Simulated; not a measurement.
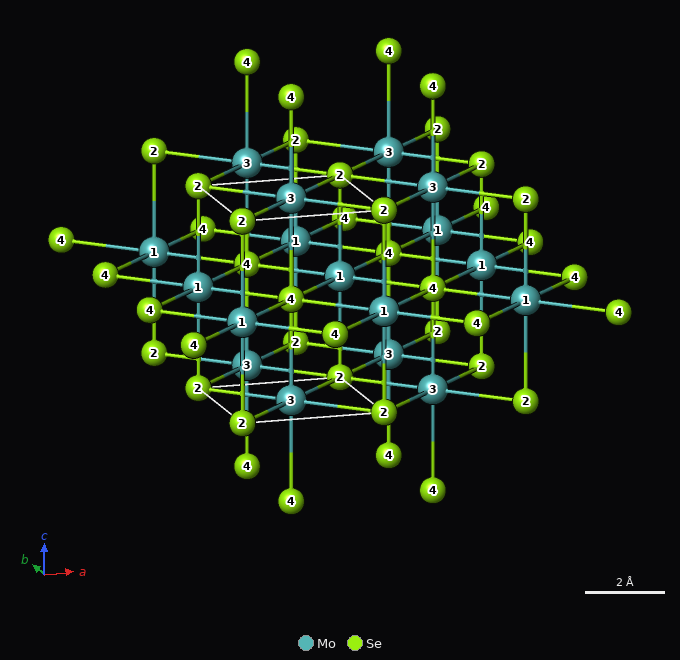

**Figure 1.** The structure as given in the input (ball-and-stick view of the reduced cell, repeated 2 × 2 × 1, seen slightly off an axis; bonded neighbours outside the cell are drawn too; atoms are numbered from 1 in the order of the input). An atom can appear more than once, as a periodic image. Near neighbours in the periodic cell (some may lie outside the picture): Mo has 6 Se at 2.67 to 2.68 Å; Se has 6 Mo at 2.67 to 2.68 Å.

# MoSe: single-point calculation

- system: MoSe (I4/mmm, 4 atoms in the cell)
- method: DFT, PBE, plane waves, PAW

The structure was built on a prototype by a generator; it need not be a known phase.

The input
```yaml
crystal:
  lattice:
    - [-2.512998849951e-11, 2.6825441072, 2.6825441073]
    - [5.337343304975, 2.68254410725, 2.6825441073]
    - [5.33734330495, 5.36508821455, 1.00000041386e-10]
  atoms:
    - { symbol: MOx, position: [0.5, 0.5, 0.0], spin: 3.0 }
    - { symbol: Se, position: [0.0, 0.0, 0.0] }
    - { symbol: Mo, position: [0.5, 0.5, 0.5], spin: -3.0 }
    - { symbol: Se, position: [0.0, 0.0, 0.5] }
basis:
  ecutwfc: 420
  ecutrho_ratio: 4
kpoints:
  mp_grid: { grid: [12, 12, 6] }
hamiltonian:
  xc: pbe
scf:
  occupations: { method: gaussian, width: 0.05 }
  max_iter: 75
output:
  forces: true
  stress: true
magnetization:
  spin_polarized: true
```

Hardware: 2 threads of Arm Neoverse V1, 24 GiB of memory available, shared host.

Run as:
```bash
dft run input.yaml --threads 2 --pin off --max-ram 2662MiB --backend cpu --events-out ev --progress --plain --runs-dir out
```

Log
```
Error: YAML parse error: error: line 7 column 17: `MOx` is not an element symbol (H … Og, case-exact)
 --> <input>:7:17
  |
5 |     - [5.33734330495, 5.36508821455, 1.00000041386e-10]
6 |   atoms:
7 |     - { symbol: MOx, position: [0.5, 0.5, 0.0], spin: 3.0 }
  |                 ^ `MOx` is not an element symbol (H … Og, case-exact)
8 |     - { symbol: Se, position: [0.0, 0.0, 0.0] }
9 |     - { symbol: Mo, position: [0.5, 0.5, 0.5], spin: -3.0 }
  |
```

What the run reported

| quantity | value |
| --- | --- |
| outcome | refused by the program |
| space group (tolerance 0.01 Å) | I4/mmm (139) |

The input was spoiled on purpose: an unknown element (`crystal.atoms[0].symbol`). The program refused the input: “YAML parse error: error: line 7 column 17: `MOx` is not an element symbol (H … Og, case-exact) --> <input>:7:17 | 5 | - [5.33734330495, 5.36508821455, 1.00000041386e-10] 6 | atoms: 7 | - { symbol: MOx, position: [0.5, 0.5, 0.0], spin: 3.0 } | ^ `MOx` is not an element symbol (H … Og, case-exact) 8 | - { symbol: Se, …”

Timing: the run behind this (4 atoms in its input) lasted 0.02 s of wall time on 2 threads of Arm Neoverse V1. The machine was shared with other jobs. The program was a development build.
